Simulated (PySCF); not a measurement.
C₅H₁₆Si₂ (SiHMe2(SiMe3))

```xyz
23

Si    0.6328    1.0949    0.7174
H     0.6389    1.1394    2.2209
C     2.4243    1.0568    0.1130
H     2.9813    1.9454    0.4500
H     2.4607    1.0296   -0.9876
H     2.9489    0.1653    0.4909
C    -0.2311    2.6488    0.0741
H    -1.2681    2.7058    0.4397
H    -0.2611    2.6456   -1.0269
H     0.2936    3.5618    0.3969
Si   -0.5031   -0.8335   -0.0018
C    -2.3414   -0.6919    0.4104
C    -0.2971   -0.9919   -1.8749
C     0.2184   -2.3641    0.8367
H    -2.8911   -1.5867    0.0754
H    -2.7904    0.1845   -0.0834
H    -2.4978   -0.5846    1.4952
H    -0.7020   -0.1099   -2.3957
H     0.7646   -1.0895   -2.1515
H    -0.8279   -1.8798   -2.2559
H     1.2930   -2.4702    0.6191
H     0.1004   -2.3084    1.9299
H    -0.2887   -3.2777    0.4860
```

Geometry: PBE0-D3(BJ)/def2-SVP.

The calculation used B3LYP/def2-SVPD, SCF density, gas phase in PySCF 2.14.0.

### Predict the electron density and electron localisation function between the atoms.

C–Si (1.89 Å): ρ is about 0.94 e/Å³ halfway; the ELF peaks at about 0.95 between the atoms: a shared electron pair.
Si–Si (2.35 Å): ρ is about 0.67 e/Å³ halfway; the ELF peaks at about 1 between the atoms (localised, covalent bonding).
C–H (1.10 Å): ρ at the midpoint is about 1.9 e/Å³; the ELF climbs to about 1 towards the hydrogen, as it does in any bond to H (an ordinary covalent bond to hydrogen).

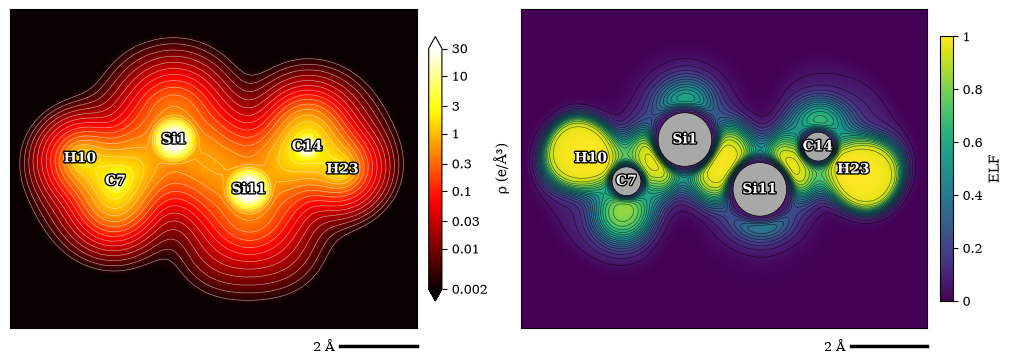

Computed electron density and electron localisation function on the plane of atoms Si11, C14 and H23, in this order. Grey discs cover the atomic cores in the ELF map. 

The TDDFT B3LYP/def2-SVPD run behind this (23 atoms in its input) needed 63 s (wall time) on 2 threads of Intel Xeon Platinum 8259CL, with a peak memory of 1.7 GiB. The host was shared, so the time is rough.
